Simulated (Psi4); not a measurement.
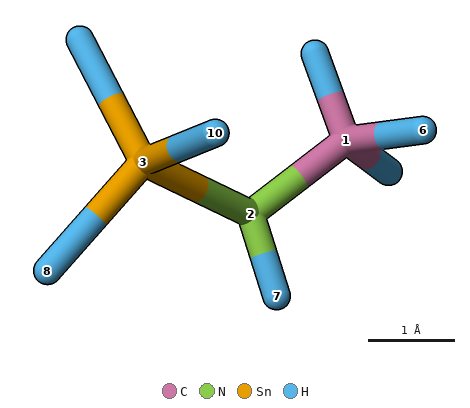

*The structure (stick view, seen at a tilt; atoms are numbered from 1 in the order of the input). Sticks mark near contacts.*

Bond lengths as drawn: C–H 1.09 to 1.27 Å, C–N 1.45 Å, H–N 1.01 Å, H–Sn 1.70 to 1.72 Å and N–Sn 2.03 Å.

**CH7NSn: single-point calculation**

The run: single-point calculation of CH7NSn. Method and program: CAM-B3LYP/def2-SVP, RKS, core potentials def2 (Psi4 1.11).

### The input (job.in)
```
memory 1600 mb

molecule molecule1 {
  0 1
  C
  N 1 r2
  Sn 2 r3 1 a3
  H 1 r4 2 a4 3 d4
  H 1 r5 4 a5 2 d5
  H 1 r6 5 a6 4 d6
  H 2 r7 1 a7 5 d7
  H 3 r8 2 a8 7 d8
  H 3 r9 8 a9 2 d9
  H 3 r10 8 a10 9 d10

  r2 = 1.451359
  r3 = 2.027999
  a3 = 118.27624
  r4 = 1.095102
  a4 = 110.2629
  d4 = -171.09038
  r5 = 1.09421
  a5 = 106.61764
  d5 = -118.97016
  r6 = 1.2657
  a6 = 107.24547
  d6 = 114.94357
  r7 = 1.011028
  a7 = 110.99276
  d7 = 174.03011
  r8 = 1.704512
  a8 = 106.44805
  d8 = -44.72899
  r9 = 1.705667
  a9 = 112.45908
  d9 = 115.37878
  r10 = 1.718188
  a10 = 110.57292
  d10 = 122.51434
  symmetry c1
}

set globals {
  basis def2-SVP
}

energy('cam-b3lyp')
print_variables()
```

Hardware: 1 thread of AMD EPYC (Zen 3), 176 GiB of memory available, shared host.

Launch command:
```bash
psi4 -n 1 job.in job.out
```

### The program's output
```
Psi4 1.11 release

   => Loading Basis Set <=

    Name: DEF2-SVP
    Role: ORBITAL
    Keyword: BASIS

    !!!  WARNING: ECP capability is in beta. Please check occupations closely.  !!!

         ---------------------------------------------------------
                                   SCF
                              RKS Reference
                        1 Threads,   1525 MiB Core
         ---------------------------------------------------------

  ==> Geometry <==

    Molecular point group: c1
    Full point group: C1

    Geometry (in Angstrom), charge = 0, multiplicity = 1:

       Center              X                  Y                   Z               Mass
    ------------   -----------------  -----------------  -----------------  -----------------
         C            0.004627656595     1.440655884605    -2.079785491861    12.000000000000
         N            0.004627656595     1.440655884605    -0.628426491861    14.003074004430
         SN           0.004627656595    -0.345349858383     0.332283365492   119.902201630000
         H            0.163736663936     2.455589839062    -2.459050283630     1.007825032230
         H            0.838165707189     0.834807602080    -2.447831278245     1.007825032230
         H           -1.050313045502     0.993736829580    -2.617707385182     1.007825032230
         H           -0.697052073196     2.072030404304    -0.266225733360     1.007825032230
         H           -0.106437576521     0.002247618642     1.997276358301     1.007825032230
         H            1.480966404463    -1.093440561950    -0.080129189686     1.007825032230
         H           -1.299023155727    -1.348888439232    -0.163271757197     1.007825032230

  Running in c1 symmetry.

  Rotational constants: A =      0.79170  B =      0.10009  C =      0.09508 [cm^-1]
  Rotational constants: A =  23734.56678  B =   3000.69663  C =   2850.28556 [MHz]
  Nuclear repulsion =  142.260131965072247

  Charge       = 0
  Multiplicity = 1
  Electrons    = 42
  Nalpha       = 21
  Nbeta        = 21

  ==> Algorithm <==

  SCF Algorithm Type is DF.
  DIIS enabled.
  MOM disabled.
  Fractional occupation disabled.
  Guess Type is SAD.
  Energy threshold   = 1.00e-06
  Density threshold  = 1.00e-06
  Integral threshold = 1.00e-12

  ==> Primary Basis <==

  Basis Set: DEF2-SVP
    Blend: DEF2-SVP
    Number of shells: 43
    Number of basis functions: 89
    Number of Cartesian functions: 93
    Spherical Harmonics?: true
    Max angular momentum: 2

  Core potential: DEF2-SVP
    Number of shells: 4
    Number of ECP primitives: 18
    Number of ECP core electrons: 28
    Max angular momentum: 3

  ==> DFT Potential <==

   => LibXC <=

    Version 7.1.2

   => Composite Functional: CAM-B3LYP <=

    CAM-B3LYP Hyb-GGA Exchange-Correlation Functional

    Deriv               =              1
    GGA                 =           TRUE
    Meta                =          FALSE

    Exchange Hybrid     =           TRUE
    MP2 Hybrid          =          FALSE

   => Exchange Functionals <=

    0.3500         Becke 88 [omega = 0.3300]
    0.4600   Short-range recipe for B88 functional - erf [omega = 0.3300]

   => Exact (HF) Exchange <=

    0.4600            HF,LR [omega = 0.3300]
    0.1900               HF

   => Correlation Functionals <=

    0.1900   Vosko, Wilk & Nusair (VWN5)
    0.8100   Lee, Yang & Parr

   => LibXC Density Thresholds  <==

    XC_HYB_GGA_XC_CAM_B3LYP:  1.00E-14

   => Molecular Quadrature <=

    Radial Scheme          =       TREUTLER
    Pruning Scheme         =           NONE
    Nuclear Scheme         =       TREUTLER

    Blocking Scheme        =         OCTREE
    BS radius alpha        =              1
    Pruning alpha          =              1
    Radial Points          =             75
    Spherical Points       =            302
    Total Points           =         216149
    Total Blocks           =           1672
    Max Points             =            256
    Max Functions          =             89
    Weights Tolerance      =       1.00E-15

   => Loading Basis Set <=

    Name: (DEF2-SVP AUX)
    Role: JKFIT
    Keyword: DF_BASIS_SCF

  ==> Integral Setup <==

  DFHelper Memory: AOs need 0.091 GiB; user supplied 0.668 GiB.
  SCF_SUBTYPE=INCORE selected. In-core MEM_DF algorithm will be used.
  Using in-core AOs.

  ==> MemDFJK: Density-Fitted J/K Matrices <==

    J tasked:                   Yes
    K tasked:                   Yes
    wK tasked:                  Yes
    Omega:                3.300E-01
    Memory [MiB]:               684
    Algorithm:                 Core
    Schwarz Cutoff:           1E-12
    Mask sparsity (%):       1.2877
    Fitting Condition:        1E-10

   => Auxiliary Basis Set <=

  Basis Set: (DEF2-SVP AUX)
    Blend: DEF2-UNIVERSAL-JKFIT
    Number of shells: 138
    Number of basis functions: 496
    Number of Cartesian functions: 631
    Spherical Harmonics?: true
    Max angular momentum: 5

  Cached 100.0% of DFT collocation blocks in 0.449 [GiB].

  Minimum eigenvalue in the overlap matrix is 8.2145184067E-03.
  Reciprocal condition number of the overlap matrix is 1.5064576642E-03.
    Using symmetric orthogonalization.

  ==> Pre-Iterations <==

  SCF Guess: Superposition of Atomic Densities via on-the-fly atomic UHF (no occupation information).

   -------------------------
    Irrep   Nso     Nmo
   -------------------------
     A         89      89
   -------------------------
    Total      89      89
   -------------------------

  ==> Iterations <==

                           Total Energy        Delta E     RMS |[F,P]|

   @DF-RKS iter SAD:  -309.32277974273393   -3.09323e+02   0.00000e+00
   @DF-RKS iter   1:  -310.91798251626369   -1.59520e+00   7.91900e-03 DIIS/ADIIS
   @DF-RKS iter   2:  -310.74891740800575    1.69065e-01   1.02588e-02 DIIS/ADIIS
   @DF-RKS iter   3:  -311.16364018940925   -4.14723e-01   9.82532e-04 DIIS/ADIIS
   @DF-RKS iter   4:  -311.16670336524737   -3.06318e-03   3.49878e-04 DIIS/ADIIS
   @DF-RKS iter   5:  -311.16714817485155   -4.44810e-04   8.37596e-05 DIIS
   @DF-RKS iter   6:  -311.16717701498561   -2.88401e-05   1.85339e-05 DIIS
   @DF-RKS iter   7:  -311.16717874604581   -1.73106e-06   2.89462e-06 DIIS
   @DF-RKS iter   8:  -311.16717883457892   -8.85331e-08   5.37257e-07 DIIS
  Energy and wave function converged.

  ==> Post-Iterations <==

   Electrons on quadrature grid:
      Ntotal   =   42.0000264152 ; deviation = 2.642e-05

    Orbital Energies [Eh]
    ---------------------

    Doubly Occupied:

       1A    -14.374114     2A    -10.291437     3A     -5.174093
       4A     -3.517180     5A     -3.516583     6A     -3.515786
       7A     -1.102959     8A     -1.098216     9A     -1.097242
      10A     -1.093044    11A     -1.092979    12A     -0.922411
      13A     -0.710961    14A     -0.594201    15A     -0.522536
      16A     -0.469400    17A     -0.463656    18A     -0.391589
      19A     -0.384775    20A     -0.375711    21A     -0.282248

    Virtual:

      22A      0.046669    23A      0.081733    24A      0.089164
      25A      0.096664    26A      0.127373    27A      0.150461
      28A      0.174731    29A      0.192555    30A      0.240660
      31A      0.254970    32A      0.264428    33A      0.303384
      34A      0.344010    35A      0.373153    36A      0.408061
      37A      0.489667    38A      0.505328    39A      0.532793
      40A      0.553577    41A      0.562935    42A      0.642859
      43A      0.667804    44A      0.689135    45A      0.728721
      46A      0.757536    47A      0.784387    48A      0.801869
      49A      0.829848    50A      0.888431    51A      0.929766
      52A      0.984077    53A      1.037788    54A      1.190398
      55A      1.292357    56A      1.407133    57A      1.443931
      58A      1.540862    59A      1.574657    60A      1.590772
      61A      1.610527    62A      1.646906    63A      1.691628
      64A      1.705924    65A      1.748367    66A      1.762346
      67A      1.827011    68A      1.882610    69A      1.892200
      70A      1.955596    71A      1.972495    72A      1.994915
      73A      2.042051    74A      2.168318    75A      2.234890
      76A      2.313040    77A      2.385380    78A      2.534037
      79A      2.630257    80A      2.696391    81A      2.733797
      82A      2.928370    83A      3.026243    84A      3.085634
      85A      3.388230    86A     14.930384    87A     15.010273
      88A     15.433348    89A     51.827909

    Final Occupation by Irrep:
              A
    DOCC [    21 ]
    NA   [    21 ]
    NB   [    21 ]

  @DF-RKS Final Energy:  -311.16717883457892

   => Energetics <=

    Nuclear Repulsion Energy =            142.2601319650722473
    One-Electron Energy =                -789.0504154572099651
    Two-Electron Energy =                 359.2489274455939494
    DFT Exchange-Correlation Energy =     -23.6258227880350979
    Empirical Dispersion Energy =           0.0000000000000000
    VV10 Nonlocal Energy =                  0.0000000000000000
    Total Energy =                       -311.1671788345789196

Computation Completed

Properties will be evaluated at   0.000000,   0.000000,   0.000000 [a0]

Properties computed using the SCF density matrix

 Multipole Moments:

 ------------------------------------------------------------------------------------
     Multipole            Electronic (a.u.)      Nuclear  (a.u.)        Total (a.u.)
 ------------------------------------------------------------------------------------

 L = 1.  Multiply by 2.5417464519 to convert [e a0] to [Debye]
 Dipole X            :          0.7025860           -0.9599603           -0.2573743
 Dipole Y            :        -28.4221802           28.4345444            0.0123642
 Dipole Z            :         29.5030028          -29.4880492            0.0149536
 Magnitude           :                                                    0.2581046

 ------------------------------------------------------------------------------------

	total time  =         16 seconds =       0.27 minutes

  Variable Map:
  ----------------------------------------------------------------------------
  "CURRENT ENERGY"              =>    -311.167178834579
  "CURRENT REFERENCE ENERGY"    =>    -311.167178834579
  "DD SOLVATION ENERGY"         =>       0.000000000000
  "DFT FUNCTIONAL TOTAL ENERGY" =>    -311.167178834579
  "DFT TOTAL ENERGY"            =>    -311.167178834579
  "DFT VV10 ENERGY"             =>       0.000000000000
  "DFT XC ENERGY"               =>     -23.625822788035
  "GRID ELECTRONS ALPHA"        =>      21.000013207578
  "GRID ELECTRONS BETA"         =>      21.000013207578
  "GRID ELECTRONS TOTAL"        =>      42.000026415155
  "NUCLEAR REPULSION ENERGY"    =>     142.260131965072
  "ONE-ELECTRON ENERGY"         =>    -789.050415457210
  "PCM POLARIZATION ENERGY"     =>       0.000000000000
  "PE ENERGY"                   =>       0.000000000000
  "SCF ITERATION ENERGY"        =>    -311.167178834579
  "SCF ITERATIONS"              =>       8.000000000000
  "SCF TOTAL ENERGY"            =>    -311.167178834579
  "TWO-ELECTRON ENERGY"         =>     359.248927445594
  "XC GRID RADIAL POINTS"       =>      75.000000000000
  "XC GRID SPHERICAL POINTS"    =>     302.000000000000
  "XC GRID TOTAL POINTS"        =>  216149.000000000000

  Array Variable Map:
  ----------------------------------------------------------------------------
  "CURRENT DIPOLE"              =>      -0.257374289014 ... 0.014953625606 1 by 3
  "SCF DIPOLE"                  =>      -0.257374289014 ... 0.014953625606 1 by 3
  "SCF TOTAL ENERGIES"          =>    -309.322779742734 ... -311.167178834579 1 by 9

    Psi4 run time: 0:00:15.81
```

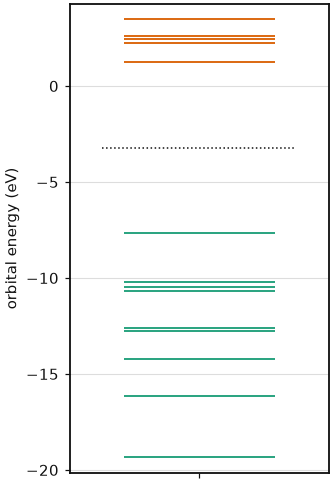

*Orbital energies near the frontier; the dotted line parts filled from empty levels, and levels within 0.02 eV of each other stand side by side.*

Highest filled −7.68 eV, lowest empty 1.27 eV, 8.95 eV apart.

### Summary

```tsv
quantity	value
outcome	converged
total energy	−311.167179 hartree
basis functions	89
HOMO	−7.68 eV
LUMO	1.27 eV
dipole moment	0.66 D
wall time	19 s
peak memory	0.75 GiB
```
